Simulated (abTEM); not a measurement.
# Diffracted beams against thickness: CsGeBr₃ along [001]

CsGeBr₃ in the cubic space group Pm3̄m; a = 5.575 Å. A parallel beam of 100 keV electrons enters along [001]; the intensities behind ever thicker crystals come from a multislice simulation (abTEM) with the atoms at rest. Each diffracted beam stands for itself alone; its equivalents by symmetry are as strong.

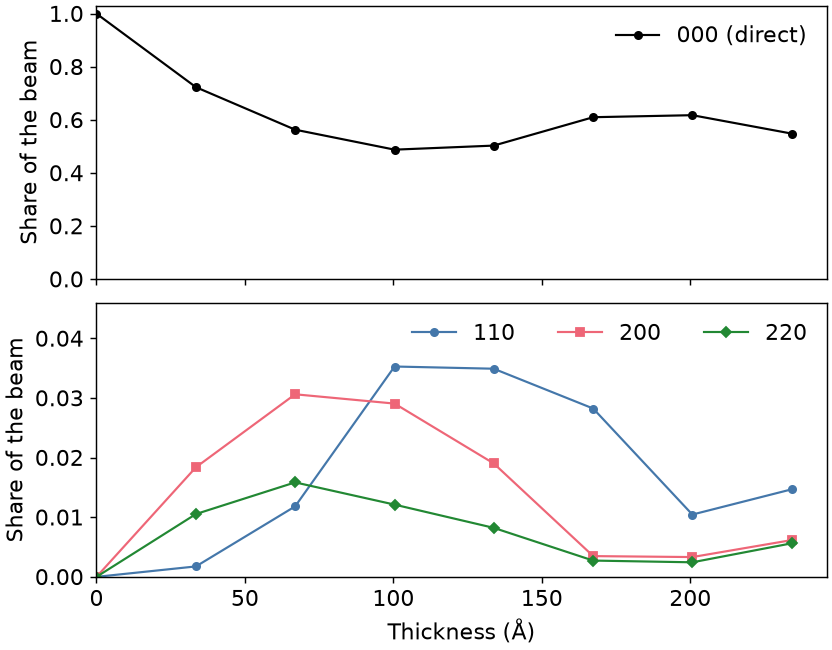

The direct beam falls to 49 % near 100 Å and is back at 62 % near 201 Å. This swing comes from repeated scattering: what leaves the direct beam returns to it further down. The strongest diffracted beam, 110, reaches 3.5 % at 100 Å. The potential includes the change by bonding. With free atoms instead, the largest difference among the thicknesses shown is on 000 at 167 Å: 62.9 instead of 61.0 %. The run says nothing on whether this crystal structure is the stable one.

Cost of the run (abTEM, diffraction pattern, CsGeBr3): 5.2 s of wall time on 1 thread of Arm Neoverse V2, shared host.
